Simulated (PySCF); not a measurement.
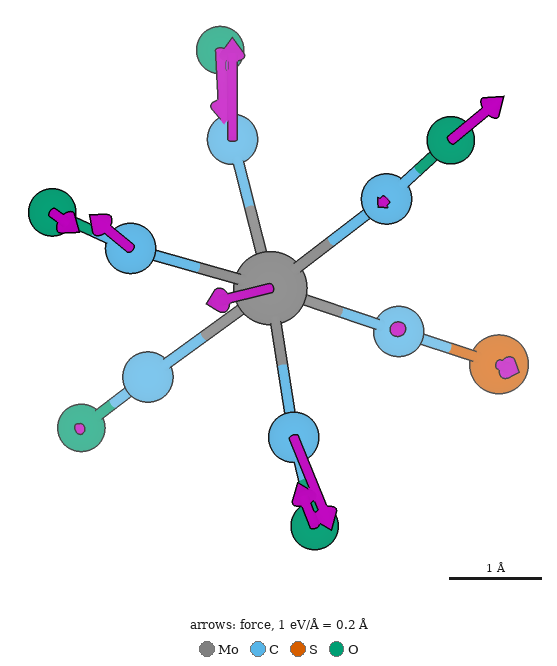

Starting geometry of MoC$_{6}$SO$_{5}$ with the computed forces as purple arrows. A ball-and-stick model, seen from a free direction.

The start comes from GFN2-xTB. Its atoms were then displaced at random by about 0.03 Å.

These are results of PySCF, PBE0-D3(BJ)/def2-SVP geometry optimisation, gas phase, not measurements. 

Is this structure relaxed? If not, where do the atoms go?

Answer. It isn't relaxed: the largest force vector, on a C atom, is 6.63 eV/Å. The final displacements follow the starting forces only in part (cosine between the two patterns 0.45). After 8 geometry steps the energy has fallen by 1.039 eV. The largest move after the best rigid fit is that of an O atom, 0.15 Å. By element the largest moves are O 0.15 Å, C 0.13 Å, Mo 0.09 Å, S 0.06 Å. Among the contacts that change: C–Mo 1.900 → 2.056 Å, C–Mo 2.008 → 2.086 Å, C–Mo 1.996 → 2.056 Å, C–O 1.190 → 1.141 Å. Bond angles that change, for instance: Mo–C–O 172.7° → 179.9°, C–Mo–C 85.6° → 90.0°, Mo–C–O 174.5° → 179.0°. The run took 4.8 min on 1 thread of Arm Neoverse V1 (shared host).
